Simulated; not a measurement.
# PH2 (SMILES [PH2]): methods side by side

PH2 has 3 atoms, charge 0, and is taken as a doublet. As SMILES, `[PH2]`. Geometry: relaxed at PBE0-D4/def2-TZVP.

```xyz
3

P     0.5257   -0.3094    0.2582
H     0.1146    1.0515    0.1767
H    -0.6404   -0.7421   -0.4350
```

Each level gives the energy change with the P1–H3 bond stretched from 1.424 to 2.848 Å (eV). The values are calculated.

| level | kind | program | value (eV) | less FCI/6-31G* | CPU time (all runs) |
| --- | --- | --- | --- | --- | --- |
| UHF/6-31G* (spherical functions) | Hartree–Fock | unnamed code | 2.29 | -0.41 | 0.51 s |
| U-revPBE/6-31G* (spherical functions) | GGA | unnamed code | 3.08 | +0.38 | 4 s |
| UBHLYP/6-31G* (spherical functions) | global hybrid | unnamed code | 3.15 | +0.45 | 5.6 s |
| RPA@PBE/6-31G* (spherical functions) | RPA | unnamed code | 2.97 | +0.27 | 5.3 s |
| UMP2/6-31G* (spherical functions) | perturbation theory | unnamed code | 2.74 | +0.04 | 0.59 s |
| UBCCD(T)/6-31G* (spherical functions) | coupled cluster or CI | unnamed code | 2.78 | +0.08 | 1.3 s |
| UCCSD(T)/6-31G* (spherical functions) | coupled cluster or CI | unnamed code | 2.78 | +0.08 | 1.1 s |
| FCI/3-21G | exact in the basis | unnamed code | 2.33 | -0.37 | 1.5 s |
| FCI/6-31G* (spherical functions) | exact in the basis | unnamed code | 2.70 | 0.00 | 10 s |

FCI/6-31G* (spherical functions) is exact within its basis and frozen core, so for wave-function methods in that basis the difference is their error; functionals converge differently with the basis, so for them it is only a difference. The first shape isn't each level's own minimum. The values span 2.29 to 3.15 eV. Spin contamination of the reference (⟨S²⟩ at least 0.1 too high) touches UHF/6-31G*, U-revPBE/6-31G*, UBHLYP/6-31G*, RPA@PBE/6-31G*, UMP2/6-31G*, UBCCD(T)/6-31G*, UCCSD(T)/6-31G*. High-level rows in very small sets aren't better than simpler rows in larger ones. Times are those of the runs behind each value, whatever else they computed, on shared processors: orders of magnitude only.

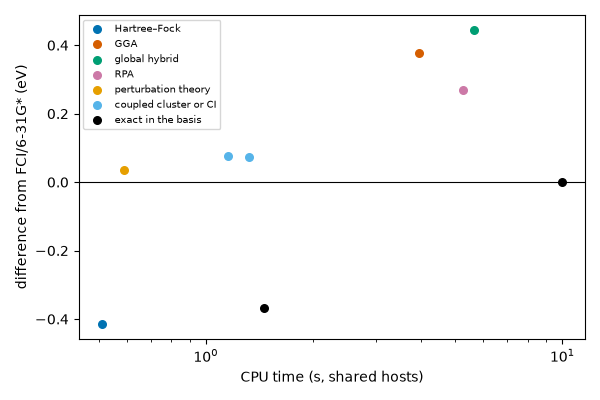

Difference from FCI/6-31G* against processor time, one point a level.

Hardware for the timed runs behind this: one thread of Arm Neoverse V1. The hosts were shared, and the program was a development build.
